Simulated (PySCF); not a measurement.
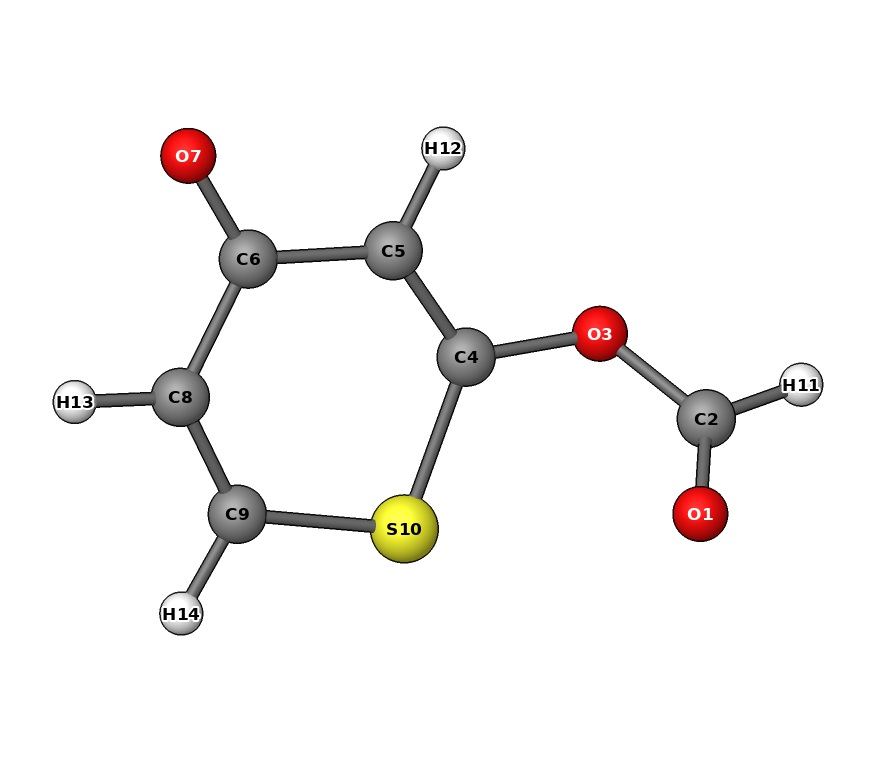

The questions are on isotropic NMR shieldings of the O atoms. Geometry: an image of a reaction path computed with GFN2-xTB, not a minimum. Properties computed with GIAO PBE0/pcSseg-1 NMR shielding, non-relativistic, gas phase (PySCF 2.14.0).

Give the isotropic NMR shieldings of the O atoms atom by atom.

```json
{"atom": "O1", "σ (ppm)": "−130.5"}
{"atom": "O3", "σ (ppm)": "71.3"}
{"atom": "O7", "σ (ppm)": "−268.8"}
```

Cost: the PBE0/pcSseg-1 NMR shielding run behind this (14 atoms in its input) took 23 s of wall time on one thread of Intel Xeon 6975P-C, with a peak memory of 0.96 GiB. The host was shared, so the time is rough.
